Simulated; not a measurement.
# Ta7N8 defect cell, Ta8N7 defect cell, Ta8N7O defect cell and more: relaxing cell and atoms

Aim: for Ta7N8 defect cell, Ta8N7 defect cell, Ta8N7O defect cell and more, 4 runs in a chain (relaxing cell and atoms).

Computed with an electronic-structure code (DFT PBE, scalar-relativistic, plane waves, PAW, unless a step's input says otherwise).

**1. Starting point**

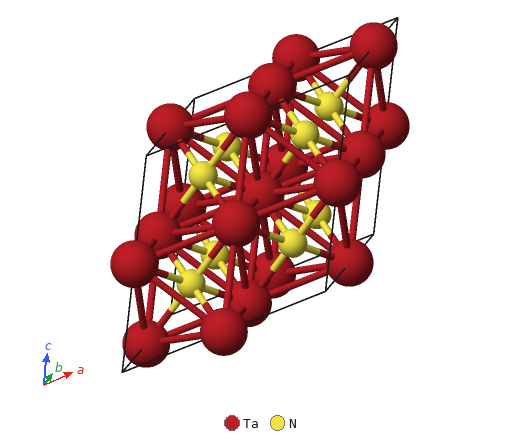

The starting structure, seen slightly off an axis (tantalum red, nitrogen yellow). Atoms on the faces are drawn again on the opposite ones.

Structure file:

```cif
data_structure
_symmetry_space_group_name_H-M 'Fm-3m'
_symmetry_Int_Tables_number 225
_cell_length_a 8.8000
_cell_length_b 8.8000
_cell_length_c 8.8000
_cell_angle_alpha 90.000
_cell_angle_beta 90.000
_cell_angle_gamma 90.000
_cell_volume 681.47
loop_
_atom_site_label
_atom_site_type_symbol
_atom_site_symmetry_multiplicity
_atom_site_Wyckoff_symbol
_atom_site_fract_x
_atom_site_fract_y
_atom_site_fract_z
_atom_site_occupancy
Ta1 Ta 24 d 0.25000 0.25000 0.00000 1
Ta2 Ta 4 b 0.50000 0.00000 0.00000 1
N1 N 8 c 0.25000 0.75000 0.75000 1
N2 N 24 e 0.50000 0.00000 0.75000 1
```

**2. Relaxing cell and atoms: Ta7N8 defect cell, no spin**

The input, input.yaml:

```yaml
crystal:
  lattice:
    - [0.0, 4.4, 4.4]
    - [4.4, 0.0, 4.4]
    - [4.4, 4.4, 0.0]
  atoms:
    - { symbol: Ta, position: [0.0, 0.0, 0.5] }
    - { symbol: Ta, position: [0.0, 0.5, 0.0] }
    - { symbol: Ta, position: [1.0, 0.5, 0.5] }
    - { symbol: Ta, position: [0.5, 0.0, 0.0] }
    - { symbol: Ta, position: [0.5, 1.0, 0.5] }
    - { symbol: Ta, position: [0.5, 0.5, 0.0] }
    - { symbol: Ta, position: [0.5, 0.5, 0.5] }
    - { symbol: "N", position: [0.25, 0.25, 0.25] }
    - { symbol: "N", position: [0.25, 0.25, 0.75] }
    - { symbol: "N", position: [0.25, 0.75, 0.25] }
    - { symbol: "N", position: [0.25, 0.75, 0.75] }
    - { symbol: "N", position: [0.75, 0.25, 0.25] }
    - { symbol: "N", position: [0.75, 0.25, 0.75] }
    - { symbol: "N", position: [0.75, 0.75, 0.25] }
    - { symbol: "N", position: [0.75, 0.75, 0.75] }
scf:
  occupations: { method: gaussian, width: 0.1 }
output:
  forces: true
  stress: false
  eigenvalues: true
hamiltonian:
  xc: pbe
kpoints:
  mp_grid: { grid: [8, 8, 8] }
relax:
  f_tol: 0.01
  max_steps: 60
  cell: { stress_tol: 0.05 }
```

On the command line:

```bash
$ dft run input.yaml --threads 4 --pin off --max-ram 10240MiB --backend cpu --events-out ev --progress --plain --runs-dir out
```

Log:

```text
Warning: RAYON_NUM_THREADS=4 ignored (pool sized by the plan → 4); use --threads N
Engine: dft, x86_64-unknown-linux-gnu
Pseudopotentials: kind: paw
Pseudopotential: Ta, paw, valence charge 13, recommended cutoff 420 eV (normal), Ta.paw
Pseudopotential: N, paw, valence charge 5, recommended cutoff 420 eV (normal), N.paw
Functional definition: PBE
  parameter kappa = 0.804
  parameter beta = 0.06672455060314922
  exchange = pbe_x(kappa = kappa, mu = beta*pi^2/3)
  correlation = pbe_c(beta = beta)
Crystal: 15 atoms, lattice volume = 170.368 Å³
Basis set: ecut = 420 eV, 3383 PW (Γ), exchange–correlation on 90×90×90 points (8 copies of the dense FFT grid, shifted against one another)
Bands: 81, of which v1, the nominal top of the filled ones, is band 66 counted from 1 (65 counted from 0)
Symmetry: 48 space group operations
Space group: Fm-3m (ITA 225), of the structure as read, at distance tolerance 5.5e-5 Å
k-points: 29 of 512
Non-local potential: Ta, projectors of the file, l = 0: 3, l = 1: 2, l = 2: 2, l = 3: 1
Non-local potential: N, projectors of the file, l = 0: 2, l = 1: 2, l = 2: 1
PAW form: soft (Blöchl's): semilocal exchange-correlation on the pseudo side does not see the compensation charge
PAW one-centre angular grid: Ta, 590 points (default); XC on 64 Gauss nodes
PAW one-centre angular grid: N, 110 points (default); XC on 64 Gauss nodes
Initial density: superposition of atomic densities (neutral atoms: chi_scale 0, normalization atom), corrected by the library's trained network
Initial wavefunctions: pseudopotential atomic-orbital guess
Functional: x = pbe(κ = 0.804, μ = 0.2195149727645171), c = pbe(β = 0.06672455060314922)
SCF iter   1: F=—  HF=-72612.116038 eV  |F-HF|=—  |Δ(HF+E_count)|=         —  Δρ=6.99e-3  dr2=1.46e-1  ethr=1.77e-3  ⟨swp⟩=6.6  Hψ=9337  notcnv=0
preconditioner: auto → LDOS  [metal: Δε(μ)=0.041 eV  Ē_g=9.356 eV  σ=0.100 eV  W_gap=0.23  n_scr=58 (ndim 8)  ℏωp=24.6 eV  f_vac=0.015  D(μ)=7.09/eV (n_scr^D=58)  β→1.0]
SCF iter   2: F=—  HF=-72612.096562 eV  |F-HF|=—  |Δ(HF+E_count)|=   1.95e-2  Δρ=2.59e-3  dr2=1.03e-2  ethr=1.11e-4  ⟨swp⟩=2.0  Hψ=3502  notcnv=0  defer=17
SCF iter   3: F=—  HF=-72612.094540 eV  |F-HF|=—  |Δ(HF+E_count)|=   2.02e-3  Δρ=1.02e-3  dr2=1.58e-3  ethr=7.88e-6  ⟨swp⟩=2.0  Hψ=3213  notcnv=0  defer=17
SCF iter   4: F=—  HF=-72612.094215 eV  |F-HF|=—  |Δ(HF+E_count)|=   3.24e-4  Δρ=3.78e-4  dr2=2.61e-4  ethr=1.21e-6  ⟨swp⟩=2.0  Hψ=3090  notcnv=0  defer=17
SCF iter   5: F=—  HF=-72612.094141 eV  |F-HF|=—  |Δ(HF+E_count)|=   7.48e-5  Δρ=8.61e-5  dr2=1.27e-5  ethr=1.99e-7  ⟨swp⟩=2.0  Hψ=3138  notcnv=0  defer=17
SCF iter   6: F=—  HF=-72612.094341 eV  |F-HF|=—  |Δ(HF+E_count)|=   2.00e-4  Δρ=1.20e-5  dr2=2.40e-7  ethr=9.71e-9  ⟨swp⟩=2.0  Hψ=3215  notcnv=0  defer=17
SCF iter   7: F=-72612.094341 eV  HF=-72612.094341 eV  |F-HF|=7.12e-9  |Δ(HF+E_count)|=   4.69e-8  Δρ=2.25e-6  dr2=9.04e-9  ethr=7.63e-11  ⟨swp⟩=12.6  Hψ=11156  notcnv=0
SCF 1 converged in 7 iterations: F = -72612.094341 eV  dr2 = 9.04e-9
relax step   1: F+E_penalty+E_count = -72612.09434068 eV  Δ(F+E_penalty+E_count) = +0.000e0 eV  max|allowed force component| = 1.197e-1 eV/Å  Δτ_max = 0.0000 Å  P = -6.657 GPa  Ω = 170.368 Å³  (7 SCF iters, dr2 threshold 1.00e-7 eV, accepted)
Crystal: 15 atoms, lattice volume = 164.029 Å³
Basis set: ecut = 420 eV, 3143 PW (Γ), exchange–correlation on 90×90×90 points (8 copies of the dense FFT grid, shifted against one another)
Initial density: handed on by an earlier stage of this run
Initial wavefunctions: those handed on with the density
iter 1 solved again at ethr=6.17e-5 eV; its pass at ethr=3.10e-3 eV (dr2=8.08e-2 eV) is discarded
SCF iter   1: F=—  HF=-72612.199614 eV  |F-HF|=—  |Δ(HF+E_count)|=         —  Δρ=6.03e-3  dr2=8.68e-2  ethr=6.17e-5  ⟨swp⟩=1.9  Hψ=11978  notcnv=0
preconditioner: auto → LDOS  [metal: Δε(μ)=0.011 eV  Ē_g=9.648 eV  σ=0.100 eV  W_gap=0.06  n_scr=58 (ndim 8)  ℏωp=25.1 eV  f_vac=0.011  D(μ)=6.92/eV (n_scr^D=58)  β→1.0]
SCF iter   2: F=—  HF=-72612.185607 eV  |F-HF|=—  |Δ(HF+E_count)|=   1.40e-2  Δρ=3.04e-3  dr2=1.07e-2  ethr=6.17e-5  ⟨swp⟩=2.0  Hψ=3468  notcnv=0
SCF iter   3: F=—  HF=-72612.183167 eV  |F-HF|=—  |Δ(HF+E_count)|=   2.44e-3  Δρ=5.63e-4  dr2=6.06e-4  ethr=8.13e-6  ⟨swp⟩=2.0  Hψ=3437  notcnv=0
SCF iter   4: F=—  HF=-72612.183259 eV  |F-HF|=—  |Δ(HF+E_count)|=   9.21e-5  Δρ=9.23e-5  dr2=2.76e-5  ethr=4.62e-7  ⟨swp⟩=2.0  Hψ=3414  notcnv=0
SCF iter   5: F=-72612.183255 eV  HF=-72612.183255 eV  |F-HF|=9.12e-8  |Δ(HF+E_count)|=   3.54e-6  Δρ=1.28e-5  dr2=2.55e-7  ethr=1.15e-9  ⟨swp⟩=7.6  Hψ=12024  notcnv=0
the search or the solves at the SCF's close seem to have found levels that the self-consistency loop had missed (the run counts 1). By its estimate they hold under 1e-12 electrons; where the run keeps them, the occupations were computed again with them
SCF 2 converged in 5 iterations: F = -72612.183255 eV  dr2 = 2.55e-7
relax step   2: F+E_penalty+E_count = -72612.18325517 eV  Δ(F+E_penalty+E_count) = -8.891e-2 eV  max|allowed force component| = 3.345e-2 eV/Å  Δτ_max = 0.0283 Å  P = +4.201 GPa  Ω = 164.029 Å³  energy of the carried Pulay correction = +1.997e-2 eV  (5 SCF iters, dr2 threshold 1.50e-6 eV, accepted)
Crystal: 15 atoms, lattice volume = 166.293 Å³
Basis set: ecut = 420 eV, 3287 PW (Γ), exchange–correlation on 90×90×90 points (8 copies of the dense FFT grid, shifted against one another)
iter 1 solved again at ethr=8.05e-6 eV; its pass at ethr=3.10e-3 eV (dr2=1.06e-2 eV) is discarded
SCF iter   1: F=—  HF=-72612.205759 eV  |F-HF|=—  |Δ(HF+E_count)|=         —  Δρ=2.18e-3  dr2=1.02e-2  ethr=8.05e-6  ⟨swp⟩=2.0  Hψ=11325  notcnv=0
preconditioner: auto → LDOS  [metal: Δε(μ)=0.020 eV  Ē_g=9.528 eV  σ=0.100 eV  W_gap=0.12  n_scr=58 (ndim 8)  ℏωp=24.9 eV  f_vac=0.014  D(μ)=6.87/eV (n_scr^D=58)  β→1.0]
SCF iter   2: F=—  HF=-72612.203975 eV  |F-HF|=—  |Δ(HF+E_count)|=   1.78e-3  Δρ=1.21e-3  dr2=1.73e-3  ethr=7.80e-6  ⟨swp⟩=2.0  Hψ=3439  notcnv=0
SCF iter   3: F=—  HF=-72612.203563 eV  |F-HF|=—  |Δ(HF+E_count)|=   4.11e-4  Δρ=1.61e-4  dr2=5.15e-5  ethr=1.32e-6  ⟨swp⟩=2.0  Hψ=3435  notcnv=0
SCF iter   4: F=—  HF=-72612.203760 eV  |F-HF|=—  |Δ(HF+E_count)|=   1.97e-4  Δρ=2.45e-5  dr2=1.80e-6  ethr=3.93e-8  ⟨swp⟩=2.0  Hψ=3418  notcnv=0
SCF iter   5: F=-72612.203760 eV  HF=-72612.203760 eV  |F-HF|=2.31e-9  |Δ(HF+E_count)|=   1.56e-7  Δρ=4.38e-6  dr2=2.14e-8  ethr=1.15e-9  ⟨swp⟩=7.8  Hψ=9902  notcnv=0
SCF 3 converged in 5 iterations: F = -72612.203760 eV  dr2 = 2.14e-8
relax step   3: F+E_penalty+E_count = -72612.20376002 eV  Δ(F+E_penalty+E_count) = -2.050e-2 eV  max|allowed force component| = 1.706e-2 eV/Å  Δτ_max = 0.0064 Å  P = -0.091 GPa  Ω = 166.293 Å³  energy of the carried Pulay correction = +1.275e-2 eV  (5 SCF iters, dr2 threshold 1.50e-6 eV, accepted)
[... 8 lines left out ...]
relax step   4: F+E_penalty+E_count = -72612.20410415 eV  Δ(F+E_penalty+E_count) = -3.441e-4 eV  max|allowed force component| = 4.919e-3 eV/Å  Δτ_max = 0.0012 Å  P = +0.010 GPa  Ω = 166.216 Å³  energy of the carried Pulay correction = +1.299e-2 eV  (4 SCF iters, dr2 threshold 2.06e-8 eV, accepted)
[... 9 lines left out ...]
relax step   5: F+E_penalty+E_count = -72612.19297539 eV  Δ(F+E_penalty+E_count) = +1.113e-2 eV  max|allowed force component| = 5.209e-3 eV/Å  Δτ_max = 0.0000 Å  P = -0.103 GPa  Ω = 166.216 Å³  stress off target by 1.03e-1 GPa  SCF on the basis re-selected at this cell (its energy is not comparable with the rows above)  (5 SCF iters)
[... 9 lines left out ...]
relax step   6: F+E_penalty+E_count = -72612.19321318 eV  Δ(F+E_penalty+E_count) = -2.378e-4 eV  max|allowed force component| = 3.768e-5 eV/Å  Δτ_max = 0.0006 Å  P = -0.002 GPa  Ω = 166.150 Å³  energy of the carried Pulay correction = +2.066e-4 eV  (4 SCF iters, dr2 threshold 2.65e-8 eV, accepted)
iter 1 solved again at ethr=5.20e-8 eV; its pass at ethr=3.10e-3 eV (dr2=6.81e-5 eV) is discarded
SCF iter   1: F=—  HF=-72612.192761 eV  |F-HF|=—  |Δ(HF+E_count)|=         —  Δρ=3.76e-6  dr2=1.73e-8  ethr=5.20e-8  ⟨swp⟩=5.3  Hψ=17292  notcnv=0
preconditioner: auto → LDOS  [metal: Δε(μ)=0.008 eV  Ē_g=9.540 eV  σ=0.100 eV  W_gap=0.05  n_scr=58 (ndim 8)  ℏωp=24.9 eV  f_vac=0.012  D(μ)=6.91/eV (n_scr^D=58)  β→1.0]
SCF iter   2: F=—  HF=-72612.192965 eV  |F-HF|=—  |Δ(HF+E_count)|=   2.05e-4  Δρ=1.43e-6  dr2=2.40e-9  ethr=1.32e-11  ⟨swp⟩=3.8  Hψ=6311  notcnv=0
SCF iter   3: F=-72612.192965 eV  HF=-72612.192965 eV  |F-HF|=7.28e-11  |Δ(HF+E_count)|=  5.97e-10  Δρ=3.40e-7  dr2=1.36e-10  ethr=1.00e-12  ⟨swp⟩=8.0  Hψ=12076  notcnv=0
SCF 7 converged in 3 iterations: F = -72612.192965 eV  dr2 = 1.36e-10
relax step   7: F+E_penalty+E_count = -72612.19296535 eV  Δ(F+E_penalty+E_count) = +2.478e-4 eV  max|allowed force component| = 2.451e-5 eV/Å  Δτ_max = 0.0000 Å  P = -0.003 GPa  Ω = 166.150 Å³  stress off target by 2.55e-3 GPa  SCF on the basis re-selected at this cell (its energy is not comparable with the rows above)  (3 SCF iters)
basis re-selected at this cell: Δ(F+E_penalty+E_count) = +2.478e-4 eV, ΔP = -0.001 GPa vs the last step (what re-selecting the basis moved, of the pressure what is left beyond the Pulay correction that the steps carried, after the strain that the cell walked since its last selection, with what the two solves' SCF thresholds leave and, on support functions, any second-order correction that the steps lacked; it is no measure of the basis error at this ecutwfc). This SCF's stress stands 2.55e-3 GPa from its target on what of the cell is left free (relax.cell.stress_tol is 5.00e-2 GPa) and its largest allowed force component is 2.45e-5 eV/Å (relax.f_tol is 1.00e-2 eV/Å): within both
SCF converged after 3 iterations
Free energy (F): -72612.192965 eV
Harris-Foulkes:  -72612.192965 eV  (|F-HF|=7.28e-11)
Internal energy: -72612.158396 eV  (E = F + TS)
E sigma→0 (E₀):  -72612.175681 eV
Entropy (-TS):   -0.034569 eV (-2.305 meV/atom)
Fermi energy:    19.251689 eV
--- Per-component energies (eV) ---
  E_band       = -525.217387
  E_kinetic    = 3622.711614
  E_local      = -5193.386285  (includes V_loc(G=0)·N_el)
  E_nonlocal   = 464.171849
  E_hartree    = 1788.843453
  E_xc         = -2017.611062
  E_vxc        = -2050.145569  (∫ρ·V_xc dr)
  E_paw        = -59795.905052  (= ΣΔE_a)
  E_vpaw       = -946.257493  (= ΣTr[D̂ρ^β])
  E_aug_tail   = 0.001795  (compensation charges beyond the density's cutoff)
  E_ewald      = -11480.984708
  E_smearing   = -0.034569  (= −TS)
  E_closure    = 0.000000  (closes the sum)
  Σ components = -72612.192965   (vs F -72612.192965, Δ=0.00e0)
--- Forces (eV/Å), atoms counted from 1 ---
  atom   1  Ta    -0.00000000    -0.00000000     0.00000000
  atom   2  Ta     0.00000000    -0.00000000     0.00000000
  atom   3  Ta     0.00000000     0.00000000     0.00000000
  atom   4  Ta     0.00000000     0.00000000    -0.00000000
  atom   5  Ta     0.00000000    -0.00000000     0.00000000
  atom   6  Ta    -0.00000000    -0.00000000    -0.00000000
  atom   7  Ta     0.00000000    -0.00000000    -0.00000000
  atom   8  N     -0.00000000    -0.00000000     0.00000000
  atom   9  N      0.00000000    -0.00000000    -0.00002451
  atom  10  N     -0.00000000    -0.00002451     0.00000000
  atom  11  N      0.00002451    -0.00000000     0.00000000
  atom  12  N     -0.00002451     0.00000000    -0.00000000
  atom  13  N      0.00000000     0.00002451    -0.00000000
  atom  14  N     -0.00000000     0.00000000     0.00002451
  atom  15  N      0.00000000     0.00000000    -0.00000000
  max |Σ_I F_I| component: 1.50e-17 eV/Å
--- Stress (GPa, compression-positive) ---
       -0.002547       0.000000       0.000000
        0.000000      -0.002547       0.000000
        0.000000       0.000000      -0.002547
  P = ⅓ Tr σ = -0.0025 GPa (-0.025 kbar)
--- Band table (eV; the first three rows and the last of 29) ---
  k-point 0: bands = ["-50.1249", "-50.0823", "-50.0823", "-50.0823", "-50.0618", "-50.0618", "-49.4884", "-17.3332", "-17.1222", "-17.1222", "-17.1222", "-16.9282", "-16.9282", "-16.9282", "-16.6264", "-16.6264", "-16.6264", "-16.4957", "-16.4957", "-16.4571", "-16.4571", "-16.4571", "-16.3654", "-16.3654", "-16.3654", "-16.0295", "-16.0295", "-16.0295", "0.8530", "2.0871", "2.7717", "2.7717", "3.3628", "4.3957", "4.3957", "4.3957", "9.4025", "9.4025", "9.4025", "10.5436", "12.0270", "12.0270", "12.0270", "12.2682", "12.2682", "12.2682", "13.2322", "13.2322", "13.2322", "14.2420", "14.2420", "14.7283", "14.7283", "14.7283", "15.1742", "15.1742", "15.1742", "15.5947", "15.5947", "15.5947", "16.5484", "16.5484", "16.5484", "18.2343", "18.2343", "18.2343", "20.1683", "20.1683", "21.4549", "21.4549", "21.4549", "21.5778", "21.5857", "21.5857", "21.5857", "21.7242", "21.7242", "21.7897", "22.3859", "22.8115", "22.8115"]
  k-point 1: bands = ["-50.1232", "-50.0838", "-50.0815", "-50.0815", "-50.0626", "-50.0626", "-49.4885", "-17.3128", "-17.1081", "-17.1059", "-17.1059", "-16.9282", "-16.9131", "-16.9131", "-16.6351", "-16.6351", "-16.6201", "-16.5066", "-16.5066", "-16.4789", "-16.4589", "-16.4589", "-16.3754", "-16.3754", "-16.3721", "-16.0487", "-16.0329", "-16.0329", "0.9395", "2.1515", "2.8219", "2.8219", "3.2549", "4.2663", "4.3253", "4.3253", "9.5410", "9.5410", "9.6026", "10.6755", "12.0825", "12.1110", "12.1110", "12.3379", "12.3379", "12.3604", "13.1069", "13.1069", "13.1730", "14.2016", "14.2016", "14.2317", "14.4510", "14.4510", "15.1285", "15.1285", "15.3964", "15.6009", "15.7669", "15.7669", "16.0891", "16.3812", "16.3812", "18.3799", "18.3799", "18.4522", "20.5199", "20.5199", "21.0367", "21.0367", "21.0607", "21.5034", "21.5977", "21.5977", "21.6081", "21.6081", "21.6360", "22.0416", "22.2947", "22.6609", "22.7011"]
  k-point 2: bands = ["-50.1185", "-50.0884", "-50.0793", "-50.0793", "-50.0648", "-50.0648", "-49.4887", "-17.2580", "-17.0784", "-17.0619", "-17.0619", "-16.9197", "-16.8703", "-16.8703", "-16.6624", "-16.6624", "-16.6032", "-16.5427", "-16.5427", "-16.5408", "-16.4605", "-16.4605", "-16.3974", "-16.3974", "-16.3899", "-16.0959", "-16.0410", "-16.0410", "1.1882", "2.3369", "2.9555", "2.9647", "2.9647", "3.9395", "4.1357", "4.1357", "9.9361", "9.9361", "10.1379", "11.0537", "12.2394", "12.3364", "12.3364", "12.5310", "12.5310", "12.6307", "12.7503", "12.7503", "13.0076", "13.4753", "13.9303", "13.9303", "14.1768", "14.1768", "14.6944", "14.6944", "14.8946", "15.0794", "16.0422", "16.0422", "16.2978", "16.3679", "16.3679", "18.7018", "18.7018", "18.7405", "20.0837", "20.0837", "20.0996", "21.1632", "21.2880", "21.2880", "21.4142", "21.4142", "21.6447", "21.7107", "21.7107", "22.4624", "22.5695", "22.5695", "22.6234"]
  k-point 28: bands = ["-50.0971", "-50.0971", "-50.0827", "-50.0824", "-50.0677", "-50.0677", "-49.4891", "-17.0109", "-17.0109", "-16.9260", "-16.8824", "-16.8745", "-16.8313", "-16.7860", "-16.7860", "-16.7217", "-16.6585", "-16.6223", "-16.6223", "-16.6029", "-16.4970", "-16.4939", "-16.4939", "-16.4913", "-16.4096", "-16.1196", "-16.1196", "-16.0761", "2.1341", "2.1341", "2.9891", "3.2412", "3.2412", "3.3105", "3.6391", "3.8066", "10.8617", "10.9261", "11.2545", "11.2545", "11.7478", "11.7478", "12.4513", "12.4692", "12.6950", "12.8099", "12.8099", "12.8269", "13.2603", "13.3024", "13.3024", "13.5565", "13.5592", "13.5592", "13.7254", "14.4529", "14.5411", "14.5511", "14.5511", "15.7168", "17.4320", "17.4557", "18.4955", "18.4955", "19.6647", "19.8989", "19.8989", "20.0461", "20.1177", "20.2148", "20.4205", "20.4205", "21.0367", "21.1151", "21.1151", "21.6064", "21.6064", "21.6892", "21.7112", "22.2512", "22.2512"]
--- Relaxed structure (5 steps of the walk, 5 accepted, 2 SCFs on fresh bases) ---
  F+E_penalty+E_count = -72612.19296535 eV   max|allowed force component| = 2.451e-5 eV/Å   (the final SCF, on the basis selected at the relaxed cell)
  cell:  # Å, volume = 166.1503 Å³
    - [-1.6034498796527956e-33, 4.3633871706433425, 4.3633871706433425]
    - [4.3633871706433425, -9.163708209901016e-34, 4.3633871706433425]
    - [4.3633871706433425, 4.3633871706433425, -1.2985237165082354e-33]
  atoms:
    - { symbol: Ta, position: [6.570922257487802e-21, 6.570922257487802e-21, 0.49999999999999994] }
    - { symbol: Ta, position: [0.0, 0.49999999999999994, 0.0] }
    - { symbol: Ta, position: [0.9999999999999996, 0.49999999999999994, 0.5] }
    - { symbol: Ta, position: [0.49999999999999994, 0.0, 0.0] }
    - { symbol: Ta, position: [0.49999999999999994, 0.9999999999999996, 0.5] }
    - { symbol: Ta, position: [0.49999999999999994, 0.49999999999999994, 0.0] }
    - { symbol: Ta, position: [0.49999999999999994, 0.49999999999999994, 0.49999999999999994] }
    - { symbol: N, position: [0.24999999999999997, 0.24999999999999997, 0.24999999999999997] }
    - { symbol: N, position: [0.2473033704049617, 0.2473033704049617, 0.7526966295950381] }
    - { symbol: N, position: [0.2473033704049617, 0.7526966295950381, 0.2473033704049617] }
    - { symbol: N, position: [0.24730337040496175, 0.7526966295950381, 0.7526966295950381] }
    - { symbol: N, position: [0.7526966295950381, 0.2473033704049617, 0.2473033704049617] }
    - { symbol: N, position: [0.7526966295950381, 0.24730337040496175, 0.7526966295950381] }
    - { symbol: N, position: [0.7526966295950381, 0.7526966295950381, 0.24730337040496175] }
    - { symbol: N, position: [0.7499999999999998, 0.7499999999999998, 0.7499999999999998] }
```

Run time: 33 s. Hardware: 4 threads of Intel Xeon Platinum 8488C (Sapphire Rapids), shared host; peak memory 0.85 GiB.

Relaxation path:

| step | energy from step 1 (eV/cell) | largest force component (eV/Å) | pressure (GPa) | volume (Å³) |
| --- | --- | --- | --- | --- |
| 1 | 0.0000 | 0.1197 | -6.66 | 170.37 |
| 2 | -0.0889 | 0.0334 | 4.20 | 164.03 |
| 3 | -0.1094 | 0.0171 | -0.09 | 166.29 |
| 4 | -0.1098 | 0.0049 | 0.01 | 166.22 |
| 5 | -0.0986 | 0.0052 | -0.10 | 166.22 |
| 6 | -0.0989 | 0.0000 | 0.00 | 166.15 |
| 7 | -0.0986 | 0.0000 | 0.00 | 166.15 |

Step 1 is the start. Steps 5, 7 each repeat the geometry before them on a plane-wave basis chosen anew, so the energy can jump there without any move.

|  | before | after | change |
| --- | --- | --- | --- |
| a (Å) | 6.223 | 6.171 | -0.8 % |
| b (Å) | 6.223 | 6.171 | -0.8 % |
| c (Å) | 6.223 | 6.171 | -0.8 % |
| volume (Å³/atom) | 11.36 | 11.08 | -2.5 % |
| shortest distance (Å) | 2.200 | 2.182 | -0.8 % |
| space group (0.01 Å) | Fm-3m | Fm-3m | same |

Forces and stress were held to the start's 48 operations: a distortion of lower symmetry was not tested.

[end of part 1 of 4]
